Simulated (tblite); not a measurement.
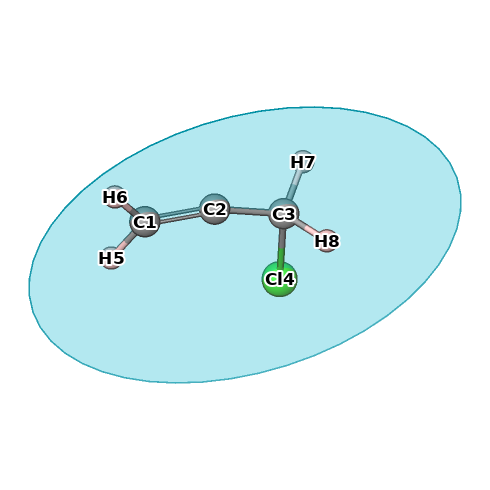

A disc through the centre of mass is drawn in. Distant atoms are faded towards the background colour. State: neutral, doublet. Computed geometry: GFN2-xTB optimisation. A GFN2-xTB frequency run at this geometry shows a minimum.

**Is the plane of the disc a mirror plane of the structure?**

Yes. The reflection leaves C1, C2, C3, Cl4, H5, H6 in place and moves H7 ↔ H8. The point group is Cs.

The GFN2-xTB harmonic vibrations run behind this (8 atoms in its input) needed 0.09 s on one thread of Arm Neoverse V2, with a peak memory of 0.16 GiB. The host was shared with other jobs, which can slow a run.
